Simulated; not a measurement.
# Bond lengths in Al₀.₇₅In₀.₂₅As

A zinc-blende alloy, Al₀.₇₅In₀.₂₅As, in a cell of 64 atoms, relaxed to a mean lattice constant of 5.836 Å. A PBE calculation by the program (a plane-wave cutoff of 420 eV and 2 × 2 × 2 k-points). The mixed sites were filled at random, and cell and atoms were relaxed.

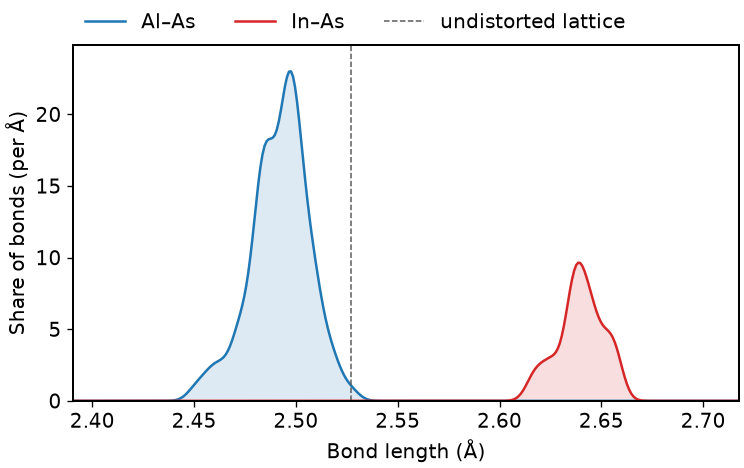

Al–As bonds average 2.492 Å and In–As bonds 2.640 Å. On the undistorted lattice of this size all of them would measure 2.527 Å (dashed). Diffraction measures that mean lattice, while each kind of bond stays nearer to its own length. The curves are smoothed by 0.004 Å.

Run time: 17 s on 1 × NVIDIA H100 80GB HBM3 with 6 threads of AMD EPYC 7R13 (Zen 3), shared host (cell relaxation, PBE, Al3InAs4, 64 atoms, k-mesh 2×2×2, cutoff 420 eV).
